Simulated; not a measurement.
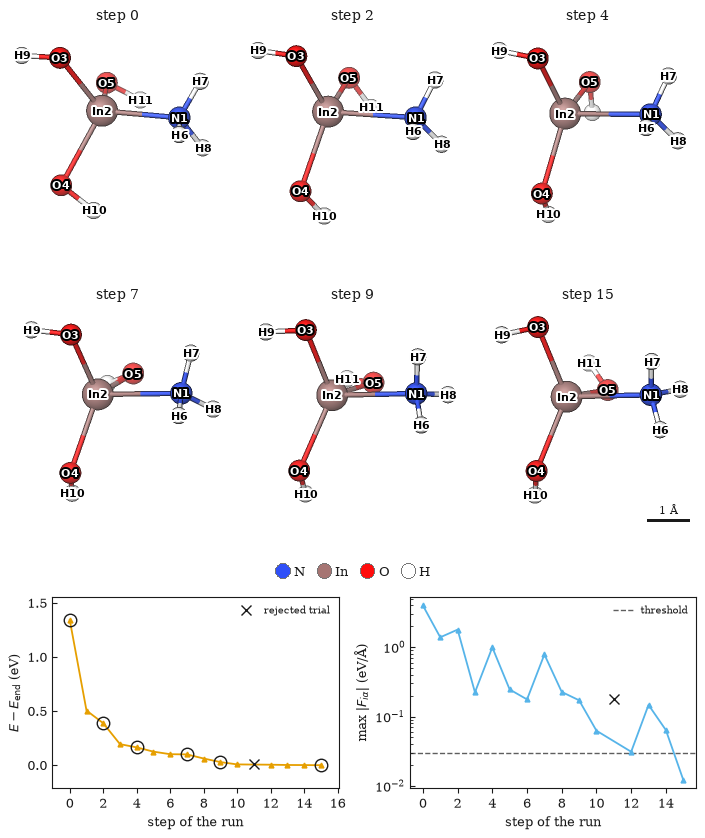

Frames of a relaxation of InNH6O3 (coarse preliminary run), marked on the history of the run. The picture is a ball-and-stick view, seen from a free direction.

The start comes from a force field.

Level of theory: RKS PBE-D4/def2-SVP. Set-up: force threshold 0.03 eV/Å; at most 200 steps.

### What happens along the run?

The energy falls by 1.343 eV in 14 accepted moves (15 points after the start). Largest force component: 4 eV/Å at the start, 0.012 eV/Å at the end. The line search rejected the trial step at point 11 of the run, counted from 0. O5 moves most after the best rigid fit: 1.02 Å. By element the largest moves are O 1.02 Å, H 0.93 Å, In 0.30 Å, N 0.15 Å. Among the contacts that change: N1–In2 2.038 → 2.337 Å, N1–H6 1.089 → 1.027 Å, In2–O3 1.988 → 2.043 Å, N1–H8 1.077 → 1.029 Å. Bond angles that change, for instance: N1–In2–O5 109.4° → 89.2°, N1–In2–O3 108.3° → 94.0°, O4–In2–O5 109.0° → 120.2°. Among other motions, groups turn about N1–In2 by about 60°. From step 0 to 2: H atoms move most (0.32 Å), energy −0.954 eV. From step 2 to 4: H atoms move most (0.38 Å), energy −0.224 eV. From step 4 to 7: O5 moves most (0.45 Å), energy −0.065 eV. From step 7 to 9: H atoms move most (0.38 Å), energy −0.071 eV. From step 9 to 15: H11 moves most (0.43 Å), energy −0.029 eV.

```csv
step,"E − E(0), eV","largest force component, eV/Å",note
0,0.0000,3.9816,
1,-0.8373,1.3852,
2,-0.9544,1.7864,
3,-1.1481,0.2232,
4,-1.1781,0.9914,
5,-1.2175,0.2452,
6,-1.2411,0.1764,
7,-1.2428,0.7832,
8,-1.2811,0.2260,
9,-1.3141,0.1714,
10,-1.3355,0.0625,
11,-1.3348,0.1802,rejected
12,-1.3382,0.0311,
13,-1.3408,0.1470,
14,-1.3415,0.0638,
15,-1.3430,0.0123,
```

A run of the calculation behind this (11 atoms in its input) took 21 s (wall time) on 4 threads of Arm Neoverse V1. The command was `dft run in.yaml --threads 4 --pin off --events-out ev --progress --plain --max-ram 10444MiB`. The host was shared with other jobs. The program was a development build.
